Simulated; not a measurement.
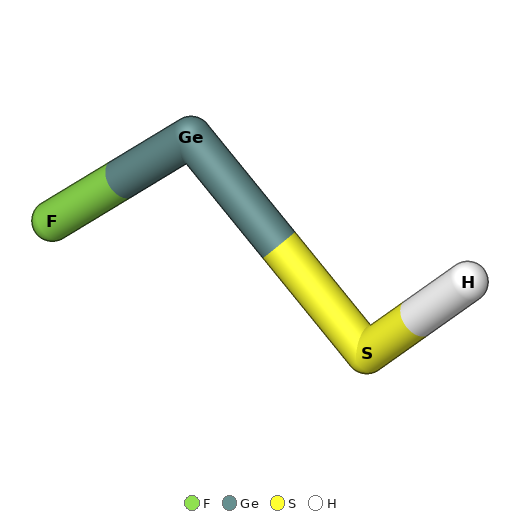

The structure as it stands in the input.

Input:

```yaml
crystal:
  periodic: [false, false, false]
  atoms:
    - {symbol: F, position_ang: [-1.910853, 0.471427, 0.574614]}
    - {symbol: Ge, position_ang: [-0.304096, -0.064244, 1.041916]}
    - {symbol: S, position_ang: [0.531545, -0.027429, -1.030755]}
    - {symbol: H, position_ang: [1.739004, -0.440054, -0.605975]}
basis:
  gaussian: {orbitals: "6-31G*"}
hamiltonian: {xc: {name: PBE}, dispersion: d3bj}
md: {timestep: 0.5 fs, n_steps: 30, ensemble: nvt_langevin, temperature: 1000, initial_velocities: maxwell_boltzmann, friction: 0.01, seed: 64}
```

Command:

```sh
dft run in.yaml --threads 4 --pin off --events-out ev --progress --plain --max-ram 10444MiB
```

Result (its end):

```
mean field -70064.30346243 eV, -2574.8156609538 hartree, gradient 1.5e-5 eV, S^2 0.000000; 1 other end points of the search recorded, 0 dependent functions left out
the calculation of the forces begins
reference -70064.30349457 eV, -2574.8156621349 hartree; 29, 29 occupied and 42, 42 virtual orbitals, 741 factors
md step    30: t =    15.00 fs  T =   318.8 K  F+E_penalty+E_count = -70064.38017923 eV  E_kin = 0.164834 eV  (26 SCF iters)
Total energy: -70064.38021137 eV, -2574.8184814251 hartree
Atom 0 at    -2.024060     0.497693     0.663565 Å, force     2.267290    -0.819769     0.350888 eV/Å
Atom 1 at    -0.237107    -0.103779     1.027207 Å, force    -2.193471     0.749452     0.082751 eV/Å
Atom 2 at     0.490597     0.005809    -1.087121 Å, force    -0.861248     0.315812    -0.783963 eV/Å
Atom 3 at     1.785759    -0.194228    -0.859103 Å, force     0.787429    -0.245494     0.350324 eV/Å
Dipole moment:     0.574586    -0.178084     0.223398 e Å
```

The calculation finished and met its thresholds.

Cost: the run behind this (4 atoms in its input) needed 15 s of wall time on 4 threads of Arm Neoverse V1. The host was shared, so the time is rough. The program was a development build.
